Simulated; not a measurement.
## Electronic structure of NiCl4 in real space

```yaml
crystal:
  lattice:
    - [8.28591, 0.00000, 0.00000]
    - [0.00000, 8.28591, 0.00000]
    - [0.00000, 0.00000, 2.82424]
  atoms:
    - { symbol: Ni, position: [0.50000, 0.50000, 0.50000] }
    - { symbol: Cl, position: [0.50000, 0.23842, 0.50000] }
    - { symbol: Cl, position: [0.50000, 0.76158, 0.50000] }
    - { symbol: Cl, position: [0.76158, 0.50000, 0.50000] }
    - { symbol: Cl, position: [0.23842, 0.50000, 0.50000] }
```

Space group P4/mmm; a generated structure, not necessarily the stable one; computed without spin polarisation.

Level of theory: DFT PBE, scalar-relativistic, plane waves, PAW.

In a PAW calculation such maps are meaningful between the atoms, not at the nuclei.

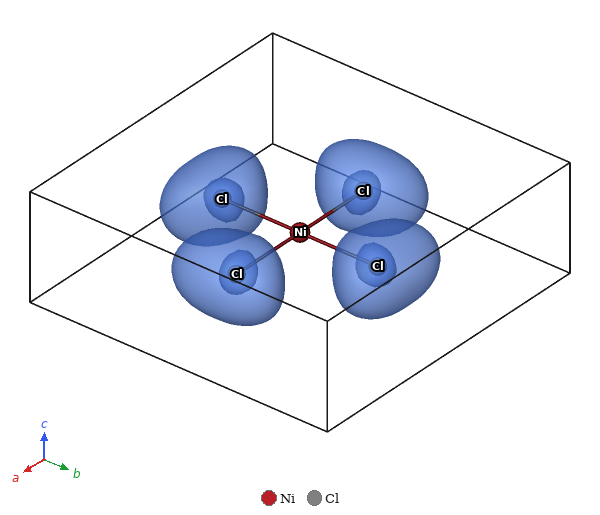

Figure 1. Isosurface of the electron localisation function at 0.75 (blue), seen at an oblique angle. Only the valence region is drawn (cores and ρ < 0.01 e/Å³ removed). Sticks mark near contacts.

Q: Describe the localisation domains.

A: At this value the surface marks out four regions wrapped around Cl (the valence shell of each), counted in one cell of 5 atoms. Any copies at cell faces, edges or corners count once. Along the contacts the grid gives the following. Ni–Cl (2.17 Å): the ELF peaks at about 0.85 in the valence shell of Cl, 0.8 Å from its nucleus, and is about 0.50 at the midpoint.

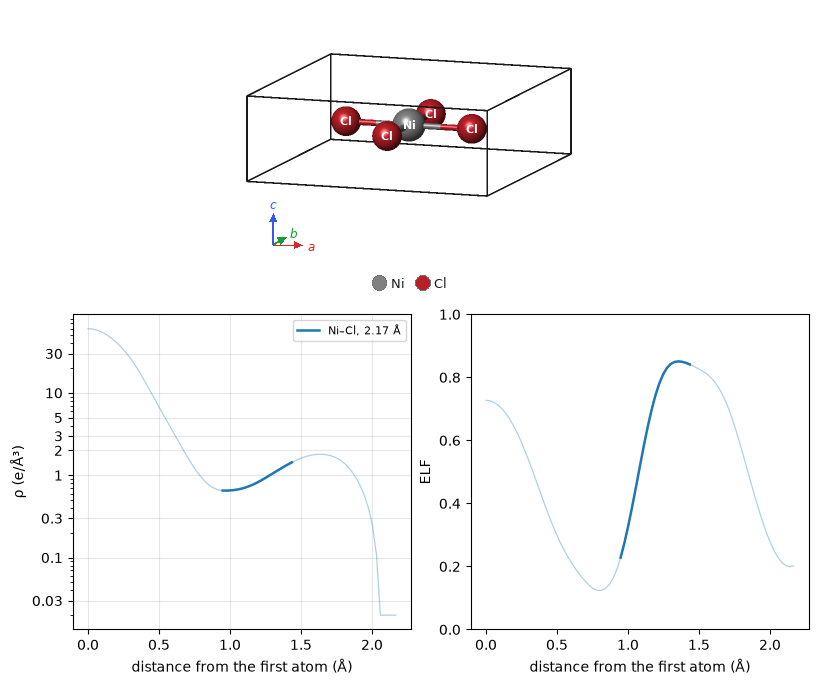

Figure 2. Valence pseudo-density and electron localisation function along straight lines between neighbouring atoms. Thin, pale parts lie inside the atomic spheres. The structure is drawn too.

Q: What can be read from the curves?

A: Ni–Cl (2.17 Å): ρ at the midpoint is about 0.69 e/Å³; the ELF peaks at about 0.85 in the valence shell of Cl, 0.8 Å from its nucleus, and is about 0.50 at the midpoint.

Q: Metal or insulator at this level of theory?

A: It is gapless in this calculation (a metal or semimetal); semilocal functionals without U, or without the true magnetic order, often close the gap of such compounds.

Q: Which way does charge flow, and how much by Bader's partition?

A: Electrons move from Ni towards Cl. Bader charges: Ni +0.81 and Cl −0.20 e.

The PBE single point behind this (5 atoms in its input) took 1.7 min (wall time) on one thread of Intel Xeon at 2.5 GHz (Skylake/Cascade Lake), with a peak memory of 0.75 GiB. The command was `dft run input.yaml --threads 1 --pin off --max-ram 2560MiB --backend cpu --events-out ev --progress --plain --runs-dir out`. The host was shared, and the program was a development build.
